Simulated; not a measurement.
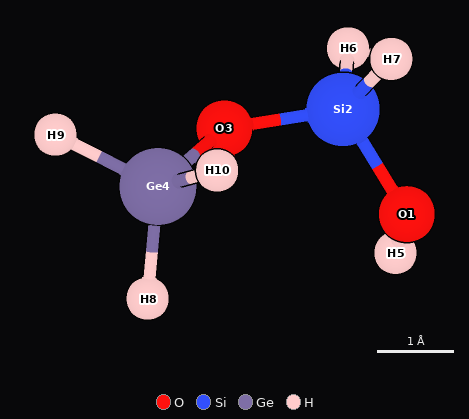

**Figure 1.** The structure as given in the input (ball-and-stick view, seen at a tilt; atoms are numbered from 1 in the order of the input). Sticks mark near contacts. Bond lengths as drawn: Ge–H 1.53 to 1.54 Å, Ge–O 1.78 Å, H–O 0.96 Å, H–Si 1.48 Å and O–Si 1.63 to 1.64 Å.

## What a change does: single-point calculation on GeSiH6O2

System: GeSiH6O2.
Method of run A: RKS PBE0-D4/def2-TZVPP.

The geometry comes from this level: PBE0-D4/def2-TZVP. Text and figures count atoms from 1; the logs count them from 0 in places.

**Input, run A**
```yaml
crystal:
  periodic: [false, false, false]
  atoms:
    - {symbol: O, position_ang: [-0.957040, 0.534300, -1.837007]}
    - {symbol: Si, position_ang: [-0.269605, 1.230989, -0.516561]}
    - {symbol: O, position_ang: [-0.183595, 0.224079, 0.759396]}
    - {symbol: Ge, position_ang: [0.677685, -1.306086, 1.047303]}
    - {symbol: H, position_ang: [-1.897208, 0.352534, -1.805933]}
    - {symbol: H, position_ang: [-1.065332, 2.399374, -0.065179]}
    - {symbol: H, position_ang: [1.086134, 1.615816, -0.975918]}
    - {symbol: H, position_ang: [-0.234980, -2.455391, 0.594712]}
    - {symbol: H, position_ang: [0.937524, -1.358047, 2.557236]}
    - {symbol: H, position_ang: [1.989317, -1.288868, 0.244948]}
basis:
  gaussian: {orbitals: def2-TZVPP}
hamiltonian: {xc: pbe0, dispersion: d4}
output: {orbitals: {seedname: orbitals}}
```

Hardware: 4 CPU threads, shared host.

**Output (run A)**
```
Functional definition: PBE0
  parameter a = 0.25
  parameter kappa = 0.804
  parameter beta = 0.06672455060314922
  exchange = (1 - a)*pbe_x(kappa = kappa, mu = beta*pi^2/3) + a*exact_x
  correlation = pbe_c(beta = beta)
1348 factors; their error is unknown
mean field evaluation 1: about -68569.4094 eV, gradient 7.3e1 eV
mean field evaluation 2: about -68551.7077 eV, gradient 1.2e2 eV
mean field evaluation 4: about -68577.3577 eV, gradient 8.2e0 eV
mean field evaluation 8: about -68577.7583 eV, gradient 2.2e-1 eV
mean field -68577.75833995 eV, -2520.1861353189 hartree, gradient 5.7e-5 eV, S^2 0.000000; 0 other end points of the search recorded, 0 dependent functions left out
reference -68577.75837440 eV, -2520.1861365849 hartree; 34, 34 occupied and 202, 202 virtual orbitals, 1348 factors
Total energy: -68577.92721851 eV, -2520.1923414915 hartree
```

The input of run B differs as follows (lines with − go, lines with + come):
```diff
-  gaussian: {orbitals: def2-TZVPP}
+  gaussian: {orbitals: def2-SVP}
```

How does run B compare with run A?

The total energy of run B is 355.5 kcal/mol higher, which measures the change of settings and not a stability. The HOMO goes from −8.54 to −8.42 eV. The LUMO goes from 0.07 to 0.38 eV. The basis functions go from 236 to 108.

**Output (run B)**
```
Functional definition: PBE0
  parameter a = 0.25
  parameter kappa = 0.804
  parameter beta = 0.06672455060314922
  exchange = (1 - a)*pbe_x(kappa = kappa, mu = beta*pi^2/3) + a*exact_x
  correlation = pbe_c(beta = beta)
1044 factors; integrals over basis functions are off by at most 1.3e-3 eV
mean field evaluation 1: about -68555.5597 eV, gradient 6.4e1 eV
mean field evaluation 2: about -68543.3854 eV, gradient 1.0e2 eV
mean field evaluation 4: about -68562.2184 eV, gradient 5.8e0 eV
mean field evaluation 8: about -68562.3410 eV, gradient 2.2e-1 eV
mean field evaluation 16: about -68562.3410 eV, gradient 5.5e-5 eV
mean field -68562.34101342 eV, -2519.6195590194 hartree, gradient 5.5e-5 eV, S^2 0.000000; 0 other end points of the search recorded, 0 dependent functions left out
reference -68562.34104365 eV, -2519.6195601301 hartree; 34, 34 occupied and 74, 74 virtual orbitals, 1044 factors
Total energy: -68562.50988776 eV, -2519.6257650367 hartree
```

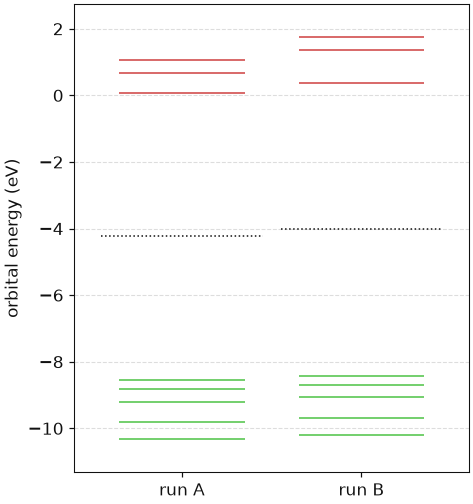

**Figure 2.** The five highest filled and three lowest empty orbital energies of the two runs; the dotted lines part filled from empty levels. The HOMO–LUMO gap is 8.61 eV in run A and 8.80 eV in run B.

**The two runs side by side**

```tsv
quantity	run A	run B
outcome	converged	converged
total energy (hartree)	−2520.192341	−2519.625765
HOMO (eV)	−8.54	−8.42
LUMO (eV)	0.07	0.38
basis functions	236	108
wall time (shared host)	2.5 s	1.1 s
```
